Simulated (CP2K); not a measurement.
# SiHSF (SMILES F[Si]S) at PM6

What is the vertical ionisation energy of SiHSF at PM6? Input form: an ASE script.

Program for the calculation: CP2K 2026.2.

3 further runs of the same task are left out: 1 that didn't finish, 2 set aside as unsound or not needed.

### Step 1. The molecule

SiHSF has 4 atoms, charge 0, and is taken as a singlet. SMILES: `F[Si]S`. The coordinates come from a GFN2-xTB relaxation.

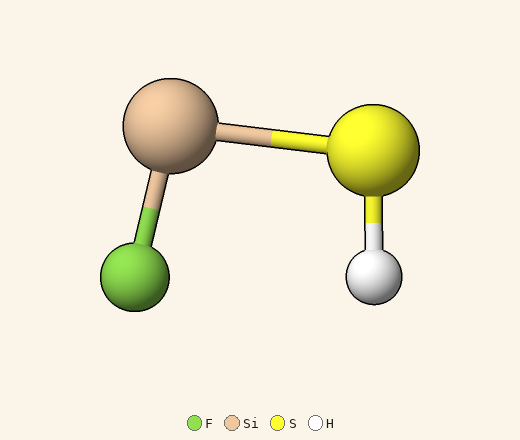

Viewed from a chosen angle; fluorine green, silicon light orange, sulfur yellow, hydrogen white.

### Step 2. Energy and forces at PM6

job.py

```python
import numpy as np
from ase import Atoms
from ase.calculators.cp2k import CP2K

atoms = Atoms(['F', 'Si', 'S', 'H'],
              positions=[(-1.142600, -0.026640, 1.045350),
                         (0.076170, 1.034950, 0.792090),
                         (0.960960, 0.002960, -0.897340),
                         (0.105460, -1.011270, -0.940110)])
atoms.set_cell([10.1, 10.0, 10.0])
atoms.center()
inp = """
&FORCE_EVAL
  METHOD QS
  &DFT
    ! Quickstep
    &QS
      METHOD PM6
      EPS_DEFAULT 1.0E-10
      &SE
        &COULOMB
          CUTOFF [angstrom] 50
          RC_RANGE [angstrom] 0
        &END COULOMB
        &EXCHANGE
          CUTOFF [angstrom] 50
          RC_RANGE [angstrom] 0
        &END EXCHANGE
      &END SE
    &END QS
    ! isolated system
    &POISSON
      PERIODIC NONE
      POISSON_SOLVER ANALYTIC
    &END POISSON
    ! self-consistent field
    &SCF
      SCF_GUESS ATOMIC
      EPS_SCF 1.0E-06
      MAX_SCF 40
      &OT
        MINIMIZER DIIS
        PRECONDITIONER FULL_ALL
      &END OT
      &OUTER_SCF
        EPS_SCF 1.0E-06
        MAX_SCF 10
      &END OUTER_SCF
    &END SCF
    &PRINT
      &MOMENTS
        PERIODIC F
        REFERENCE COM
        MAX_MOMENT 1
      &END MOMENTS
      &MO_CUBES
        NLUMO 5
        NHOMO -1
        WRITE_CUBE F
      &END MO_CUBES
      &HIRSHFELD OFF
      &END HIRSHFELD
    &END PRINT
  &END DFT
  &SUBSYS
  &END SUBSYS
&END FORCE_EVAL
"""
cp2k = CP2K(command="cp2k.psmp -s", label="molecule", inp=inp, basis_set=None, basis_set_file=None, potential_file=None, pseudo_potential=None, xc=None, cutoff=None, max_scf=None, charge=None, uks=False,
            force_eval_method=None, print_level="LOW", poisson_solver=None, stress_tensor=False)
atoms.calc = cp2k
e = atoms.get_potential_energy()
f = atoms.get_forces()
print(f"energy = {e:.6f} eV")
print("forces (eV/angstrom):")
for s, v in zip(atoms.get_chemical_symbols(), f):
    print(f"{s:2s} {v[0]:10.5f} {v[1]:10.5f} {v[2]:10.5f}")
```

On the command line:

```console
$ OMP_NUM_THREADS=1 python job.py
```

Output:

```text
energy = -732.504251 eV
forces (eV/angstrom):
F    -0.01941    0.41980    0.36915
Si   -0.31537   -0.38829   -0.03031
S     0.77369    0.73974   -0.10739
H    -0.43892   -0.77124   -0.23145
```

molecule.out:

```text
CP2K| version string:                                       CP2K version 2026.2
 CP2K| Input file name                                              molecule.inp

 GLOBAL| Basis set file name                                           BASIS_SET
 GLOBAL| Potential file name                                           POTENTIAL
 GLOBAL| Coordinate file name                                      __STD_INPUT__
 GLOBAL| Method name                                                        CP2K
 GLOBAL| Project name                                                   molecule
 GLOBAL| Run type                                                   ENERGY_FORCE
 GLOBAL| FFT library                                                       FFTW3
 GLOBAL| Diagonalization library                                       ScaLAPACK
 GLOBAL| Global print level                                                  LOW
 GLOBAL| Total number of message passing processes                             1
 GLOBAL| Number of threads for this process                                    1
 GLOBAL| CPU model name                                                  UNKNOWN

 GENERATE|  Preliminary Number of Bonds generated:                             0
 GENERATE|  Achieved consistency in connectivity generation.

 *** WARNING in qs_kind_types.F:2264 :: Information provided in the input ***
 *** file regarding BASIS for KIND <F> will be ignored!                   ***

 *** WARNING in qs_kind_types.F:2264 :: Information provided in the input ***
 *** file regarding BASIS for KIND <Si> will be ignored!                  ***

 *** WARNING in qs_kind_types.F:2264 :: Information provided in the input ***
 *** file regarding BASIS for KIND <S> will be ignored!                   ***

 *** WARNING in qs_kind_types.F:2264 :: Information provided in the input ***
 *** file regarding BASIS for KIND <H> will be ignored!                   ***

[... 66 lines left out ...]
  Step     Update method      Time    Convergence         Total energy    Change
[... 14 lines left out ...]
  Total energy [eV]:                                         -732.50345341120203
[... 2 lines left out ...]
  Heat of formation [kcal/mol]:                               -52.33612470719017
[... 1 line left out ...]
  outer SCF iter =    1 RMS gradient =   0.18E-03 energy =        -26.9190077679
[... 12 lines left out ...]
  Step     Update method      Time    Convergence         Total energy    Change
[... 7 lines left out ...]
  *** SCF run converged in    10 steps ***
[... 6 lines left out ...]
  Total energy [eV]:                                         -732.50425104868668
[... 2 lines left out ...]
  Heat of formation [kcal/mol]:                               -52.35451866601472
[... 1 line left out ...]
  outer SCF iter =    2 RMS gradient =   0.61E-06 energy =        -26.9190370806
  outer SCF loop converged in   2 iterations or   50 steps

 SE_DIPOLE| Dipole type                                             non-periodic
 SE_DIPOLE| Moment [a.u.]          -0.12575753      -0.59776605      -0.38283275
 SE_DIPOLE| Moment [Debye]         -0.31964372      -1.51936960      -0.97306371
 SE_DIPOLE| Derivative [a.u.]       0.00000000       0.00000000       0.00000000

 *** WARNING in qs_scf_post_se.F:140 :: Printing of MO cube files not ***
 *** implemented for Semi-Empirical method.                           ***

 ENERGY| Total FORCE_EVAL ( QS ) energy [hartree]            -26.919037080607719

 -------------------------------------------------------------------------------
 -                                                                             -
 -                                T I M I N G                                  -
 -                                                                             -
 -------------------------------------------------------------------------------
 SUBROUTINE                       CALLS  ASD         SELF TIME        TOTAL TIME
                                MAXIMUM       AVERAGE  MAXIMUM  AVERAGE  MAXIMUM
 CP2K                                 1  1.0    0.037    0.037    0.432    0.432
 qs_forces                            1  2.0    0.000    0.000    0.383    0.383
 qs_energies                          1  3.0    0.000    0.000    0.381    0.381
 scf_env_do_scf                       1  4.0    0.000    0.000    0.378    0.378
 scf_env_do_scf_inner_loop           50  5.0    0.003    0.003    0.368    0.368
 qs_scf_new_mos                      50  6.0    0.000    0.000    0.333    0.333
 qs_scf_loop_do_ot                   50  7.0    0.000    0.000    0.333    0.333
 ot_scf_mini                         50  8.0    0.000    0.000    0.318    0.318
 dbcsr_multiply_generic            1082 11.3    0.018    0.018    0.288    0.288
 ot_mini                             50  9.0    0.000    0.000    0.221    0.221
 qs_ot_get_derivative                50 10.0    0.000    0.000    0.172    0.172
 make_m2s                          2164 12.3    0.008    0.008    0.118    0.118
 qs_ot_get_derivative_diag           39 11.0    0.001    0.001    0.108    0.108
 multiply_cannon                   1082 12.3    0.051    0.051    0.082    0.082
 qs_ot_get_p                         52  8.9    0.000    0.000    0.070    0.070
 -------------------------------------------------------------------------------

 -------------------------------------------------------------------------------
```

Run time: 1.2 s. Hardware: 1 thread of Arm Neoverse V1, shared host.

### Step 3. The doublet cation at the same level

cp2k_ase.py

```python
import numpy as np
from ase import Atoms
from ase.calculators.cp2k import CP2K

atoms = Atoms(['F', 'Si', 'S', 'H'],
              positions=[(-1.142600, -0.026640, 1.045350),
                         (0.076170, 1.034950, 0.792090),
                         (0.960960, 0.002960, -0.897340),
                         (0.105460, -1.011270, -0.940110)])
atoms.set_cell([10.1, 10.0, 10.0])
atoms.center()
cp2k_input = """
&FORCE_EVAL
 METHOD Quickstep
 &DFT
  CHARGE 1
  MULTIPLICITY 2
  LSD T
  &QS
   METHOD PM6
   EPS_DEFAULT 1.0E-10
   &SE
    &COULOMB
     CUTOFF [angstrom] 50
     RC_RANGE [angstrom] 0
    &END COULOMB
    &EXCHANGE
     CUTOFF [angstrom] 50
     RC_RANGE [angstrom] 0
    &END EXCHANGE
   &END SE
  &END QS
  # cluster boundary conditions
  &POISSON
   PERIODIC NONE
   POISSON_SOLVER ANALYTIC
  &END POISSON
  # self-consistent field
  &SCF
   SCF_GUESS ATOMIC
   EPS_SCF 1.0E-06
   MAX_SCF 80
   ADDED_MOS 2
   &DIAGONALIZATION
    ALGORITHM STANDARD
   &END DIAGONALIZATION
   &MIXING
    METHOD DIRECT_P_MIXING
    ALPHA 0.4
   &END MIXING
  &END SCF
  # extra output
  &PRINT
   &MOMENTS
    PERIODIC F
    REFERENCE COM
    MAX_MOMENT 1
   &END MOMENTS
   &MO ON
    ENERGIES T
    OCCUPATION_NUMBERS T
    NDIGITS 6
    &EACH
     QS_SCF 0
    &END EACH
    ADD_LAST NUMERIC
   &END MO
   &HIRSHFELD OFF
   &END HIRSHFELD
  &END PRINT
 &END DFT
 &SUBSYS
 &END SUBSYS
&END FORCE_EVAL
"""
calc = CP2K(command="cp2k.psmp -s", label="qs", inp=cp2k_input, basis_set=None, basis_set_file=None, potential_file=None, pseudo_potential=None, xc=None, cutoff=None, max_scf=None, charge=None, uks=False,
            force_eval_method=None, print_level="LOW", poisson_solver=None, stress_tensor=False)
atoms.calc = calc
e = atoms.get_potential_energy()
f = atoms.get_forces()
print(f"energy = {e:.6f} eV")
print("forces (eV/angstrom):")
for s, v in zip(atoms.get_chemical_symbols(), f):
    print(f"{s:2s} {v[0]:10.5f} {v[1]:10.5f} {v[2]:10.5f}")
```

On the command line:

```console
$ OMP_NUM_THREADS=1 python cp2k_ase.py
```

Output:

```text
energy = -724.493855 eV
forces (eV/angstrom):
F     0.97472    1.26859    0.14815
Si   -0.71964   -2.03374   -1.02604
S     0.28314    1.51733    1.00018
H    -0.53822   -0.75217   -0.12229
```

qs.out:

```text
CP2K| version string:                                       CP2K version 2026.2
 CP2K| Input file name                                                    qs.inp

 GLOBAL| Basis set file name                                           BASIS_SET
 GLOBAL| Potential file name                                           POTENTIAL
 GLOBAL| Coordinate file name                                      __STD_INPUT__
 GLOBAL| Method name                                                        CP2K
 GLOBAL| Project name                                                         qs
 GLOBAL| Run type                                                   ENERGY_FORCE
 GLOBAL| FFT library                                                       FFTW3
 GLOBAL| Diagonalization library                                       ScaLAPACK
 GLOBAL| Global print level                                                  LOW
 GLOBAL| Total number of message passing processes                             1
 GLOBAL| Number of threads for this process                                    1
 GLOBAL| CPU model name                                                  UNKNOWN

 GENERATE|  Preliminary Number of Bonds generated:                             0
 GENERATE|  Achieved consistency in connectivity generation.

 *** WARNING in qs_kind_types.F:2264 :: Information provided in the input ***
 *** file regarding BASIS for KIND <F> will be ignored!                   ***

 *** WARNING in qs_kind_types.F:2264 :: Information provided in the input ***
 *** file regarding BASIS for KIND <Si> will be ignored!                  ***

 *** WARNING in qs_kind_types.F:2264 :: Information provided in the input ***
 *** file regarding BASIS for KIND <S> will be ignored!                   ***

 *** WARNING in qs_kind_types.F:2264 :: Information provided in the input ***
 *** file regarding BASIS for KIND <H> will be ignored!                   ***

[... 61 lines left out ...]
  Step     Update method      Time    Convergence         Total energy    Change
[... 32 lines left out ...]
  *** SCF run converged in    30 steps ***
[... 6 lines left out ...]
  Total energy [eV]:                                         -724.49385497717196
[... 2 lines left out ...]
  Heat of formation [kcal/mol]:                               132.36961772926279
[... 25 lines left out ...]
 SE_DIPOLE| Dipole type                                             non-periodic
 SE_DIPOLE| Moment [a.u.]          -0.69867601      -1.39492104      -0.51235616
 SE_DIPOLE| Moment [Debye]         -1.77585710      -3.54553528      -1.30227933
 SE_DIPOLE| Derivative [a.u.]       0.00000000       0.00000000       0.00000000

 ENERGY| Total FORCE_EVAL ( QS ) energy [hartree]            -26.624660428752101

 -------------------------------------------------------------------------------
 -                                                                             -
 -                                T I M I N G                                  -
 -                                                                             -
 -------------------------------------------------------------------------------
 SUBROUTINE                       CALLS  ASD         SELF TIME        TOTAL TIME
                                MAXIMUM       AVERAGE  MAXIMUM  AVERAGE  MAXIMUM
 CP2K                                 1  1.0    0.040    0.040    0.130    0.130
 qs_forces                            1  2.0    0.000    0.000    0.078    0.078
 qs_energies                          1  3.0    0.000    0.000    0.075    0.075
 scf_env_do_scf                       1  4.0    0.000    0.000    0.074    0.074
 scf_env_do_scf_inner_loop           30  5.0    0.002    0.002    0.074    0.074
 qs_scf_new_mos                      30  6.0    0.000    0.000    0.053    0.053
 calculate_dm_sparse                 60  7.0    0.000    0.000    0.034    0.034
 cp_dbcsr_plus_fm_fm_t               60  8.0    0.001    0.001    0.033    0.033
 dbcsr_multiply_generic              60  9.0    0.002    0.002    0.025    0.025
 rebuild_ks_matrix                   31  6.9    0.000    0.000    0.017    0.017
 build_se_fock_matrix                31  7.9    0.000    0.000    0.017    0.017
 qs_ks_update_qs_env                 30  6.0    0.000    0.000    0.016    0.016
 make_m2s                           120 10.0    0.001    0.001    0.013    0.013
 build_fock_matrix_coulomb           31  8.9    0.003    0.003    0.012    0.012
 dbcsr_finalize                    1071 11.1    0.003    0.003    0.009    0.009
 -------------------------------------------------------------------------------

 -------------------------------------------------------------------------------
```

Wall time 0.95 s (1 thread of Arm Neoverse V1, shared host).

### Step 4. Summary of results

At PM6:

```
                                          quantity           value
                       singlet SiHSF: total energy    -26.91904 Eh
                      singlet SiHSF: dipole moment          1.83 D
                  singlet SiHSF: heat of formation  -52.4 kcal/mol
                      doublet cation: total energy    -26.62466 Eh
doublet cation: HOMO energy (highest over α and β)       -13.54 eV
 doublet cation: LUMO energy (lowest over α and β)        -7.87 eV
                 doublet cation: heat of formation  132.4 kcal/mol
vertical ionisation energy (to the doublet cation)        8.010 eV
```

**Reading.** Removing an electron at fixed nuclei costs 8.01 eV (773 kJ/mol).
